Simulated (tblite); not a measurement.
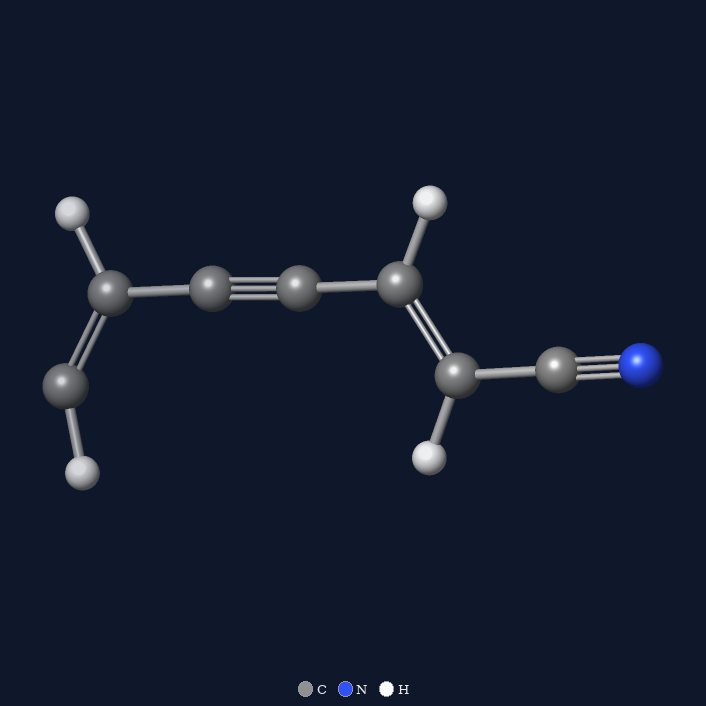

Charge 0, doublet. The computed structure is the end point of a GFN2-xTB optimisation. A GFN2-xTB frequency run at this geometry shows a minimum.

Give the structural formula.

SMILES: [H]/[C]=C\C#C/C=C/C#N

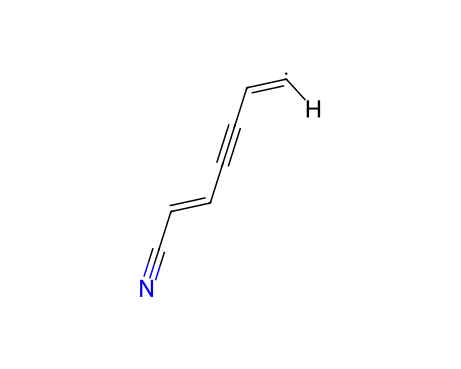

Timing: the GFN2-xTB harmonic vibrations run behind this (12 atoms in its input) took 0.22 s of wall time on one thread of Arm Neoverse V2, with a peak memory of 0.18 GiB. The host was shared, so the time is rough.
